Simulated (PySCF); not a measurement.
**C$_{12}$H$_{10}$O$_{4}$: calculation**

The run: calculation of C$_{12}$H$_{10}$O$_{4}$, SMILES COc1ccc2oc(=O)c(C(C)=O)cc2c1. Method and program: PBE0-D3(BJ)/def2-SVP geometry optimisation, gas phase (PySCF 2.14.0).

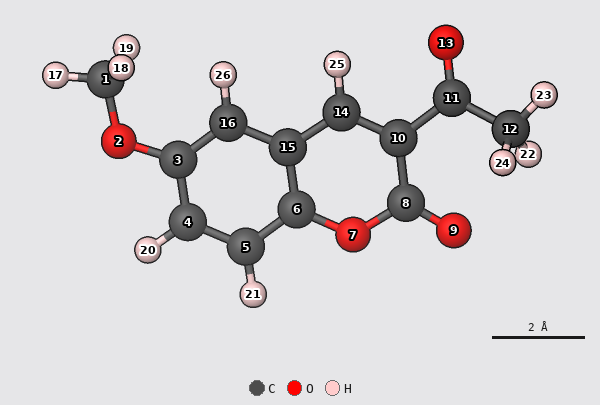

**Figure 1.** The structure as given in the input (ball-and-stick view, seen at a tilt; atoms are numbered from 1 in the order of the input).

## The input
```
{"job": {"xc": "PBE0", "basis": "def2-SVP", "d3": "d3bj", "grid": 1, "kind": "geom"}, "charge": 0, "multiplicity": 1}
C     -4.703860     0.473030    -0.990020
O     -4.258680    -0.119800     0.208770
C     -2.925710    -0.230460     0.421820
C     -2.556690    -0.827220     1.642240
C     -1.237680    -1.002860     1.978730
C     -0.239500    -0.578770     1.099380
O      1.049720    -0.766350     1.449880
C      2.108250    -0.368460     0.679150
O      3.211560    -0.611980     1.098650
C      1.779650     0.297180    -0.584340
C      2.830260     0.805340    -1.518600
C      4.202320     1.012570    -0.961660
O      2.542480     1.048440    -2.669670
C      0.480450     0.458220    -0.950090
C     -0.589430     0.027750    -0.115820
C     -1.940650     0.195080    -0.448940
H     -5.791030     0.458190    -0.938960
H     -4.359240     1.507980    -1.076480
H     -4.374590    -0.095930    -1.864770
H     -3.345310    -1.144170     2.305720
H     -0.953080    -1.462280     2.911370
H      4.615910     0.052750    -0.658660
H      4.838090     1.474380    -1.712720
H      4.158420     1.633610    -0.069830
H      0.263800     0.938880    -1.895030
H     -2.174930     0.659750    -1.392930
```

The first line tells a small driver script what to run in PySCF; the rest is the geometry in Å.

## The program's output
```
step   0  E = -762.80908741  max force = 0.012156
step   1  E = -762.80893291  max force = 0.008321
step   2  E = -762.81066929  max force = 0.004478
step   3  E = -762.81106338  max force = 0.005625
step   4  E = -762.81127661  max force = 0.003493
step   5  E = -762.81150509  max force = 0.001432
step   6  E = -762.81157234  max force = 0.001645
step   7  E = -762.81162967  max force = 0.001244
step   8  E = -762.81165740  max force = 0.000408
step   9  E = -762.81166636  max force = 0.000492
step  10  E = -762.81167728  max force = 0.000489
step  11  E = -762.81168770  max force = 0.000622
step  12  E = -762.81168946  max force = 0.000460
step  13  E = -762.81168838  max force = 0.000270
optimisation converged
```

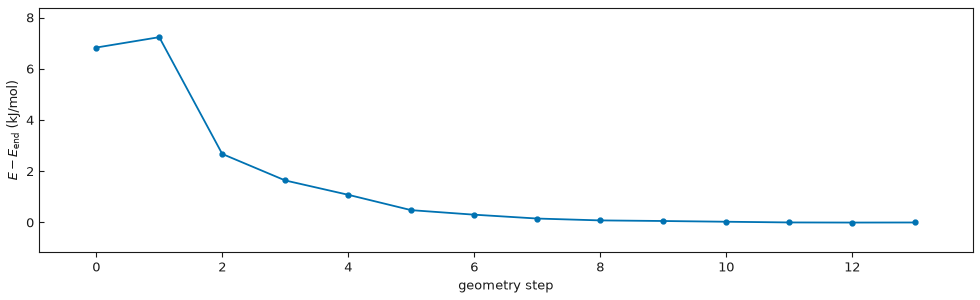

**Figure 2.** Progress of the relaxation, step by step (steps are counted from 0).

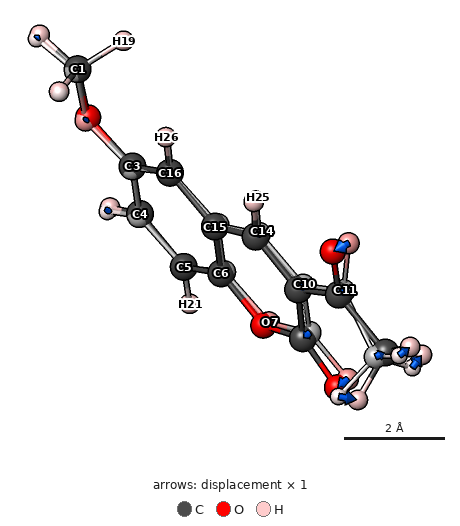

**Figure 3.** Start (faint) and end (solid) with the displacements as blue arrows, at true length (ball-and-stick view, seen at a tilt). The two geometries are laid on each other by the best rigid fit. After 13 geometry steps the energy has fallen by 6.83 kJ/mol. Largest force component: 0.63 eV/Å at the start, 0.014 eV/Å at the end. The atom that moves furthest after the best rigid fit is H24 (0.40 Å). Largest moves by element: H 0.40 Å, O 0.39 Å, C 0.22 Å. Among the contacts that change: C14–H25 1.082 → 1.095 Å, C12–H22 1.088 → 1.099 Å, C10–C11 1.495 → 1.505 Å, O7–C8 1.369 → 1.378 Å. Among the angles that change: C10–C11–C12 117.3° → 119.8°. (Atoms are counted from 1 in the order of the input.)

## Key numbers

| quantity | value |
| --- | --- |
| outcome | converged |
| total energy | −762.811688 hartree |
| dipole moment | 4.82 D |
| point group | C1 |
| hardware | 8 threads of Intel Xeon (Sapphire Rapids), 64 GiB of memory available, shared host |
| wall time | 8.5 min (CPU time 28 min) |
| peak memory | 2.2 GiB |
